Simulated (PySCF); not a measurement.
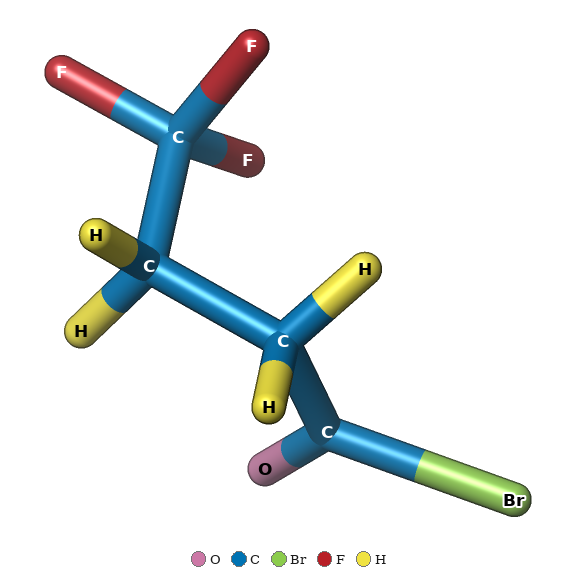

The geometry was computed by an optimisation with GFN2-xTB. No frequency run is at hand to confirm it as a minimum. Level of theory: PBE0/def2-SVPD, gas phase (PySCF 2.14.0). Excitations: vertical, linear response.

Give the dipole moment at this level.

3.27 D.

Estimate the mean static polarisability.

76.3 bohr³.

Estimate the lowest vertical singlet excitation.

5.01 eV.

Estimate the HOMO energy (Kohn–Sham orbital).

−8.54 eV.

The geometry is semi-empirical. Around Br such bond lengths and angles can be off by a tenth of an ångström or more and by several degrees, and values that hang on the shape move with them.

The TDDFT PBE0/def2-SVPD run behind this (13 atoms in its input) took 50 s of wall time on one thread of Arm Neoverse V2, with a peak memory of 0.97 GiB. The host was shared with other jobs, which can slow a run.
